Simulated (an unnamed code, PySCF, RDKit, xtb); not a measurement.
# Solving NaSiClOF, step by step, part 2 of 2

Task: start from the formula NaSiClOF (odd number of electrons), draw up candidate structures, narrow them down in stages, and characterise the one that lies lowest at 298.15 K.

xtb, the unnamed code and PySCF; isolated molecules. Earlier steps stand in the parts before.

## Step 11: Free energies and the winner

Energies in kcal/mol from c874; G adds the thermal terms to the CCSD(T)/def2-SVP + MP2/def2-TZVPP - MP2/def2-SVP energy. The columns left of the relaxed level are at the tight-binding geometries.

| label | SMILES | spin | GFN2-xTB | HF/STO-3G | r2SCAN-D4/def2-SVP | PBE0-D3(BJ)/def2-SVP | HF/def2-SVP | MP2/def2-SVP | CCSD(T)/def2-SVP + MP2/def2-TZVPP - MP2/def2-SVP | G | share at equilibrium | T1 |
| --- | --- | --- | --- | --- | --- | --- | --- | --- | --- | --- | --- | --- |
| c874 | [F][Si]1[O][Na][Cl]1 ‡ | doublet | 0.0 | 0.0 | 0.0 | 0.0 | 0.0 | 0.0 | 0.0 | 0.0 | 100.0 % | 0.015 |

‡ marks the bonded skeleton alone, with all bonds drawn single: no Lewis structure was assigned that passes a check against the bond lengths.

Lowest found: c874, `[F][Si]1[O][Na][Cl]1` ‡, a doublet of point group C1. Bond lengths: Cl1–Na3 2.704 Å, Na3–O4 2.095 Å, Cl1–Si5 2.226 Å, F2–Si5 1.631 Å, O4–Si5 1.577 Å. Some angles: Cl1–Na3–O4 76.8°, Na3–Cl1–Si5 73.0°, Na3–O4–Si5 106.5°, Cl1–Si5–F2 101.5°, Cl1–Si5–O4 103.7°, F2–Si5–O4 117.2°.

```xyz
5

Cl   -0.9466    1.1124   -0.4301
F    -1.3871   -1.8452   -0.7821
Na    0.6449    0.6773    1.7125
O     0.8531   -1.0820    0.5950
Si   -0.0535   -0.9111   -0.6835
```

‡ marks the bonded skeleton alone, with all bonds drawn single: no Lewis structure was assigned that passes a check against the bond lengths.

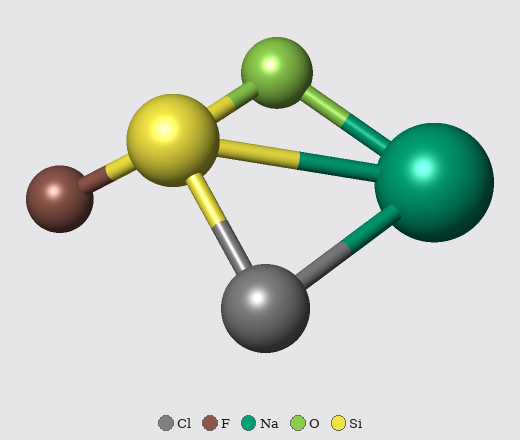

The lowest structure found, seen from a chosen angle (chlorine grey, fluorine brown, sodium teal, oxygen green, silicon yellow).

## Step 12: Density, orbitals and dipole (PBE0/def2-TZVPD)

Input file input.yaml:

```yaml
basis:
  gaussian:
    orbitals: def2-TZVPD
crystal:
  periodic: [false, false, false]
  atoms:
    - {symbol: Cl, position_ang: [-0.946630, 1.112402, -0.430101]}
    - {symbol: F, position_ang: [-1.387141, -1.845229, -0.782090]}
    - {symbol: Na, position_ang: [0.644919, 0.677304, 1.712538]}
    - {symbol: O, position_ang: [0.853074, -1.081971, 0.595029]}
    - {symbol: Si, position_ang: [-0.053481, -0.911146, -0.683546]}
magnetization:
  spin_polarized: true
  initial_magnetization: 1
hamiltonian:
  xc: {name: PBE0}
output: {forces: true, orbitals: {seedname: orbitals}}
```

The run is started by

```console
dft run input.yaml --threads 1 --pin off --max-ram 2610MiB --events-out events.jsonl --progress --plain --runs-dir runs
```

Output, cut to the lines that bear on the results:

```text
Warning: RAYON_NUM_THREADS=1 ignored (pool sized by the plan → 1); use --threads N
Functional definition: PBE0
  name "PBE0"
[...]
1315 factors; their error is unknown
[...]
mean field -29572.98495061 eV, -1086.7871516458 hartree, gradient 2.2e-5 eV, S^2 0.752615; 0 other end points of the search recorded, 0 dependent functions left out
[...]
reference -29572.98499779 eV, -1086.7871533798 hartree; 30, 29 occupied and 174, 175 virtual orbitals, 1315 factors
Total energy: -29572.98499779 eV, -1086.7871533798 hartree
Atom 0 at    -0.946630     1.112402    -0.430101 Å, force     0.070111    -0.222751    -0.099962 eV/Å
Atom 1 at    -1.387141    -1.845229    -0.782090 Å, force     0.635494     0.432395     0.018865 eV/Å
Atom 2 at     0.644919     0.677304     1.712538 Å, force    -0.000390     0.053055     0.040540 eV/Å
Atom 3 at     0.853074    -1.081971     0.595029 Å, force    -0.404995    -0.046884    -0.723664 eV/Å
Atom 4 at    -0.053481    -0.911146    -0.683546 Å, force    -0.300220    -0.215816     0.764221 eV/Å
Dipole moment:     0.469551     0.898434     1.055090 e Å
```

Wall time 49 s (1 thread of Intel Xeon at 2.50GHz (Skylake/Cascade Lake), shared host); peak memory 0.68 GiB.

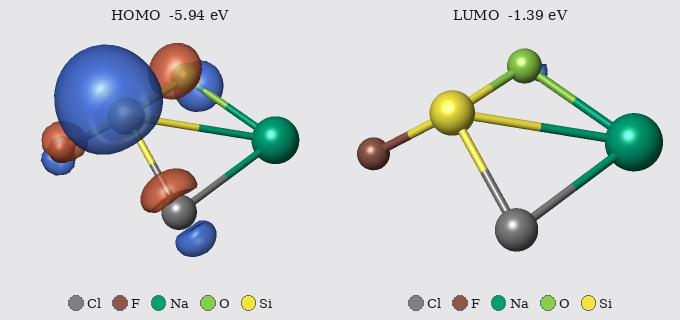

Frontier orbitals of this run (spin up), surfaces at ±0.2 Å^-3/2.

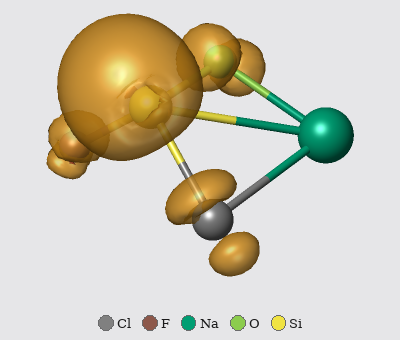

Spin density, surfaces at ±0.03 e/Å³.

## Step 13: Frequencies after a tight-binding relaxation (GFN2-xTB)

Input file start.xyz:

```xyz
5
c874
Cl    -0.946630     1.112402    -0.430101
F     -1.387141    -1.845229    -0.782090
Na     0.644919     0.677304     1.712538
O      0.853074    -1.081971     0.595029
Si    -0.053481    -0.911146    -0.683546
```

The run is started by

```console
xtb start.xyz --gfn 2 --ohess tight --uhf 1
```

Output, cut to the lines that bear on the results:

```text
* xtb version 6.7.1
[...]
          :  # basis functions                  32          :
[...]
          :  # electrons                        25          :
[...]
          :  Hamiltonian                  GFN2-xTB          :
[...]
          :  net charge                          0          :
          :  unpaired electrons                  1          :
[...]
   *** convergence criteria satisfied after 16 iterations ***
[...]
   *** GEOMETRY OPTIMIZATION CONVERGED AFTER 9 ITERATIONS ***
[...]
   *** convergence criteria satisfied after 3 iterations ***
[...]
         ::                     SUMMARY                     ::
         :::::::::::::::::::::::::::::::::::::::::::::::::::::
         :: total energy             -15.457566186660 Eh    ::
         :: gradient norm              0.000213236596 Eh/a0 ::
         :: HOMO-LUMO gap              1.386598169253 eV    ::
         ::.................................................::
         :: SCC energy               -15.508650172542 Eh    ::
         :: -> isotropic ES            0.106285422044 Eh    ::
         :: -> anisotropic ES          0.001050221398 Eh    ::
         :: -> anisotropic XC         -0.004144045458 Eh    ::
         :: -> dispersion             -0.003377640558 Eh    ::
         :: repulsion energy           0.051083985883 Eh    ::
         :: add. restraining           0.000000000000 Eh    ::
         :: total charge              -0.000000000000 e     ::
         :::::::::::::::::::::::::::::::::::::::::::::::::::::
[...]
        13        1.0000           -0.3046323              -8.2895 (HOMO)
        14                         -0.2536755              -6.9029 (LUMO)
[...]
     #   Z          covCN         q      C6AA      α(0)
     1  17 Cl       1.465    -0.342   110.231    16.063
     2   9 F        0.705    -0.277    12.068     4.102
     3  11 Na       2.123     0.653    68.766    26.836
     4   8 O        1.427    -0.572    24.771     6.705
     5  14 Si       3.083     0.538   158.334    27.190
[...]
          | TOTAL ENERGY              -15.457566186665 Eh   |
          | TOTAL ENTHALPY            -15.441717274043 Eh   |
          | TOTAL FREE ENERGY         -15.481315779307 Eh   |
          | GRADIENT NORM               0.000213445427 Eh/α |
[...]
```

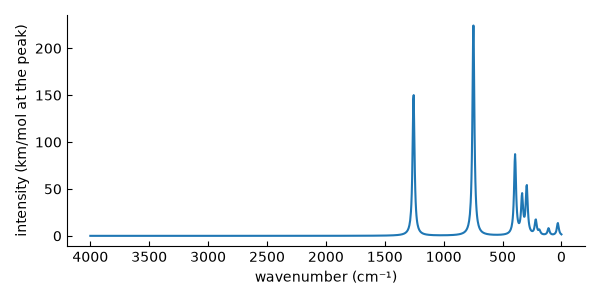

Harmonic infrared spectrum, unscaled, lines broadened by 10 cm⁻¹.

## Step 14: Electronic excitations (TD-CAM-B3LYP/def2-SVPD)

Input file job.py:

```python
# ClFNaOSi
from pyscf import gto, dft, tdscf

molecule = gto.M(
    atom='''
Cl  -0.946630   1.112402  -0.430101
F   -1.387141  -1.845229  -0.782090
Na   0.644919   0.677304   1.712538
O    0.853074  -1.081971   0.595029
Si  -0.053481  -0.911146  -0.683546
''',
    max_memory=1860,
    basis='def2-svpd',
    spin=1,
    verbose=3,
)

calc0 = dft.UKS(molecule, xc='cam-b3lyp')
calc0 = calc0.density_fit(auxbasis='def2-universal-jkfit')
calc0.grids.level = 2
calc0.max_cycle = 100
calc0.kernel()
if not calc0.converged:
    calc0 = calc0.newton().run(calc0.mo_coeff, calc0.mo_occ)

e_final = calc0.e_tot
print(f'total energy: {e_final:.8f} hartree')

td = tdscf.TDA(calc0)
td.nstates = 5
td.kernel()
td.analyze()
roots = td.e * 27.211386
osc = td.oscillator_strength()
print('state   eV      nm      f')
for i, (w, f) in enumerate(zip(roots, osc), 1):
    print('%3d %9.4f %8.1f %9.5f' % (i, w, 1239.842 / w, f))
```

The run is started by

```console
OMP_NUM_THREADS=1 python job.py
```

Output:

```text
WARN: HOMO -0.207893673447544 >= LUMO -0.207893673447543

converged SCF energy = -1086.77946815574  <S^2> = 0.75265499  2S+1 = 2.0026532
total energy: -1086.77946816 hartree
```

Time ran out before the run finished.

## Step 15: The cation at the same geometry (PBE0/def2-TZVPD)

Input file input.yaml:

```yaml
crystal:
  periodic: [false, false, false]
  atoms:
    - {symbol: Cl, position_ang: [-0.946630, 1.112402, -0.430101]}
    - {symbol: F, position_ang: [-1.387141, -1.845229, -0.782090]}
    - {symbol: Na, position_ang: [0.644919, 0.677304, 1.712538]}
    - {symbol: O, position_ang: [0.853074, -1.081971, 0.595029]}
    - {symbol: Si, position_ang: [-0.053481, -0.911146, -0.683546]}
basis:
  gaussian:
    orbitals: def2-TZVPD
total_charge: 1
hamiltonian:
  xc: pbe0
```

The run is started by

```console
dft run input.yaml --threads 1 --pin off --max-ram 2610MiB --events-out events.jsonl --progress --plain --runs-dir runs
```

Output:

```text
Warning: RAYON_NUM_THREADS=1 ignored (pool sized by the plan → 1); use --threads N
Functional definition: PBE0
  name "PBE0"
  parameter a = 0.25
  parameter kappa = 0.804
  parameter beta = 0.06672455060314922
  exchange = (1 - a)*pbe_x(kappa = kappa, mu = beta*pi^2/3) + a*exact_x
  correlation = pbe_c(beta = beta)
1315 factors; their error is unknown
mean field evaluation 1: about -29546.3345 eV, gradient 1.1e2 eV
mean field evaluation 2: about -29416.2694 eV, gradient 2.3e2 eV
mean field evaluation 4: about -29562.6957 eV, gradient 3.7e1 eV
mean field evaluation 8: about -29564.7350 eV, gradient 3.1e-1 eV
mean field evaluation 16: about -29564.8114 eV, gradient 1.3e-4 eV
mean field -29564.81139752 eV, -1086.4867791100 hartree, gradient 5.0e-5 eV, S^2 0.000000; 0 other end points of the search recorded, 0 dependent functions left out
reference -29564.81144325 eV, -1086.4867807905 hartree; 29, 29 occupied and 175, 175 virtual orbitals, 1315 factors
Total energy: -29564.81144325 eV, -1086.4867807905 hartree
```

Run time: 18 s. Hardware: 1 thread of Intel Xeon at 2.50GHz (Skylake/Cascade Lake), shared host.

Difference from the parent: 8.17 eV. Only this spin of the product was run; a higher spin can lie lower.

## Step 16: The anion at the same geometry (PBE0/def2-TZVPD)

Input file input.yaml:

```yaml
crystal:
  periodic: [false, false, false]
  atoms:
    - symbol: Cl
      position_ang: [-0.946630, 1.112402, -0.430101]
    - symbol: F
      position_ang: [-1.387141, -1.845229, -0.782090]
    - symbol: Na
      position_ang: [0.644919, 0.677304, 1.712538]
    - symbol: O
      position_ang: [0.853074, -1.081971, 0.595029]
    - symbol: Si
      position_ang: [-0.053481, -0.911146, -0.683546]
basis:
  gaussian:
    orbitals: def2-TZVPD
total_charge: -1
hamiltonian:
  xc: {name: PBE0}
scf:
  lower_state_search: off
```

The run is started by

```console
dft run input.yaml --threads 1 --pin off --max-ram 2610MiB --events-out events.jsonl --progress --plain --runs-dir runs
```

Output, cut to the lines that bear on the results:

```text
Warning: RAYON_NUM_THREADS=1 ignored (pool sized by the plan → 1); use --threads N
Functional definition: PBE0
  name "PBE0"
[...]
1315 factors; their error is unknown
[...]
mean field -29573.81834950 eV, -1086.8177784900 hartree, gradient 4.6e-6 eV, S^2 0.000000; 0 other end points of the search recorded, 0 dependent functions left out
reference -29573.81838103 eV, -1086.8177796486 hartree; 30, 30 occupied and 174, 174 virtual orbitals, 1315 factors
Total energy: -29573.81838103 eV, -1086.8177796486 hartree
Checks for a lower state left out: stability, starts, cluster_reference, orbital_swaps, neighbouring_geometries, increment
```

It took 14 s on 1 thread of Intel Xeon at 2.50GHz (Skylake/Cascade Lake), shared host.

Parent less the species with the added electron: 0.83 eV.

## Step 17: The quartet at the same geometry (PBE0/def2-TZVPD)

Input file input.yaml:

```yaml
crystal:
  periodic: [false, false, false]
  atoms:
    - {symbol: Cl, position_ang: [-0.946630, 1.112402, -0.430101]}
    - {symbol: F, position_ang: [-1.387141, -1.845229, -0.782090]}
    - {symbol: Na, position_ang: [0.644919, 0.677304, 1.712538]}
    - {symbol: O, position_ang: [0.853074, -1.081971, 0.595029]}
    - {symbol: Si, position_ang: [-0.053481, -0.911146, -0.683546]}
basis:
  gaussian: {orbitals: def2-TZVPD}
magnetization: {spin_polarized: true, initial_magnetization: 3}
hamiltonian: {xc: pbe0}
```

The run is started by

```console
dft run input.yaml --threads 1 --pin off --max-ram 2610MiB --events-out events.jsonl --progress --plain --runs-dir runs
```

Output:

```text
Warning: RAYON_NUM_THREADS=1 ignored (pool sized by the plan → 1); use --threads N
Functional definition: PBE0
  name "PBE0"
  parameter a = 0.25
  parameter kappa = 0.804
  parameter beta = 0.06672455060314922
  exchange = (1 - a)*pbe_x(kappa = kappa, mu = beta*pi^2/3) + a*exact_x
  correlation = pbe_c(beta = beta)
1315 factors; their error is unknown
mean field evaluation 1: about -29553.8688 eV, gradient 5.5e1 eV
mean field evaluation 2: about -29392.9378 eV, gradient 1.6e2 eV
mean field evaluation 4: about -29559.2571 eV, gradient 4.2e1 eV
mean field evaluation 8: about -29567.0225 eV, gradient 1.1e0 eV
mean field evaluation 16: about -29567.0731 eV, gradient 2.2e-1 eV
mean field evaluation 32: about -29567.2104 eV, gradient 7.3e-6 eV
mean field -29567.21044936 eV, -1086.5749426391 hartree, gradient 8.2e-6 eV, S^2 3.759939; 7 other end points of the search recorded, 0 dependent functions left out
reference -29567.21049768 eV, -1086.5749444148 hartree; 31, 28 occupied and 173, 176 virtual orbitals, 1315 factors
Total energy: -29567.21049768 eV, -1086.5749444148 hartree
```

Run time: 2.7 min. Hardware: 1 thread of Intel Xeon at 2.50GHz (Skylake/Cascade Lake), shared host; peak memory 0.97 GiB.

It lies 5.77 eV above the doublet.

## Step 18: Stability of the SCF solution (PBE0/def2-SVP)

Input file run.py:

```python
from pyscf import gto, dft

mol = gto.M(
    atom='''
Cl    -0.946630     1.112402    -0.430101
F     -1.387141    -1.845229    -0.782090
Na     0.644919     0.677304     1.712538
O      0.853074    -1.081971     0.595029
Si    -0.053481    -0.911146    -0.683546
''',
    verbose=3,
    basis='def2-svp',
    max_memory=1860,
    spin=1,
)

ks = dft.UKS(mol)
ks.xc = 'pbe0'
ks = ks.density_fit(auxbasis='def2-universal-jkfit')
ks.grids.level = 3
ks.max_cycle = 100
ks.kernel()
if not ks.converged:
    ks = ks.newton().run(ks.mo_coeff, ks.mo_occ)

etot = ks.e_tot
print('E = %.10f Eh' % etot)
mo_i, mo_e, stable_i, stable_e = ks.stability(internal=True, external=True, return_status=True)
print('stable: internal', stable_i, 'external', stable_e)
```

The run is started by

```console
OMP_NUM_THREADS=1 python run.py
```

Output:

```text
WARN: HOMO -0.20739413125826 >= LUMO -0.20739413125826

converged SCF energy = -1086.23451800689  <S^2> = 0.7522711  2S+1 = 2.0022698
E = -1086.2345180069 Eh
<class 'pyscf.df.df_jk.DFUKS'> wavefunction is stable in the internal stability analysis
<class 'pyscf.df.df_jk.DFUKS'> wavefunction is stable in the real -> complex stability analysis
<class 'pyscf.df.df_jk.DFUKS'> wavefunction has an UHF/UKS -> GHF/GKS instability
stable: internal True external False
```

The stability test raises a flag; for an open shell a flag towards a general spinor solution can be the free rotation of the spin.

## Step 19: Results

This closing draws on all 2 parts.

| quantity | value |
| --- | --- |
| lowest structure found | [F][Si]1[O][Na][Cl]1 ‡, doublet, C1 |
| funnel | 20 starts, 10 minima at GFN2-xTB, 6 screening runs, 3 relaxed, 1 ranked |
| harmonic wavenumbers, lowest and highest (PBE0-D3(BJ)/def2-SVP) | 78 and 1098 cm⁻¹ |
| rotational constants, same geometry | 0.1163, 0.07899, 0.0518 cm⁻¹ |
| dipole moment (PBE0/def2-TZVPD) | 7.03 D |
| HOMO energy (highest over α and β) (PBE0/def2-TZVPD) | -5.94 eV |
| LUMO energy (lowest over α and β) (PBE0/def2-TZVPD) | -2.23 eV |
| vertical ionisation energy (to the singlet cation) | 8.17 eV |
| vertical electron affinity | 0.83 eV |
| vertical quartet less doublet | +5.77 eV |

**Reading.** `[F][Si]1[O][Na][Cl]1` ‡ comes out lowest. Only this structure reached the final ranking, so no rival was compared at the last level. 4 minima inside the window were never screened. The stability test raises a flag; for an open shell a flag towards a general spinor solution can be the free rotation of the spin. The search is not exhaustive (a finite list of starts, one conformer a finalist), so a lower isomer can't be ruled out.

‡ marks the bonded skeleton alone, with all bonds drawn single: no Lewis structure was assigned that passes a check against the bond lengths.
